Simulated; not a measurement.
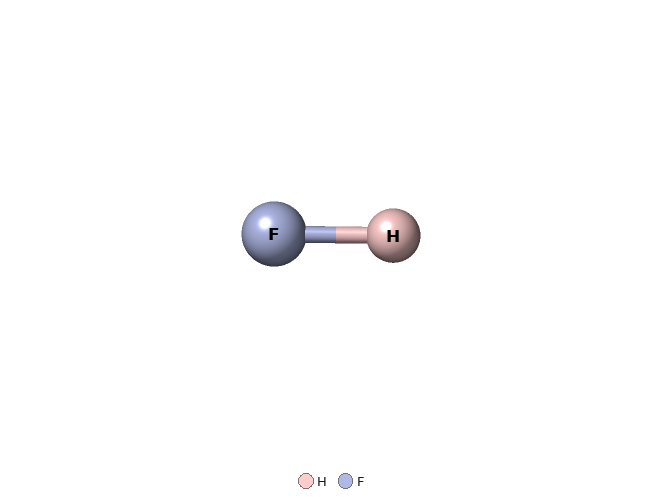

Harmonic vibrations computed with RKS PBE0-D4/def2-TZVP at a stationary point of the same level.

Q: How many imaginary frequencies does it have?

A: A minimum: no imaginary frequency, and the lowest mode lies at 4153 cm⁻¹.

Q: How many vibrational modes are there, and where do they lie?

A: 1 modes: 4153 cm⁻¹.

Cost: the PBE0-D4/def2-TZVP vibrational analysis behind this (2 atoms in its input) took 3 s on 4 threads of Intel Xeon at 2.5 GHz. The host was shared, so the time is rough. The program was a development build.
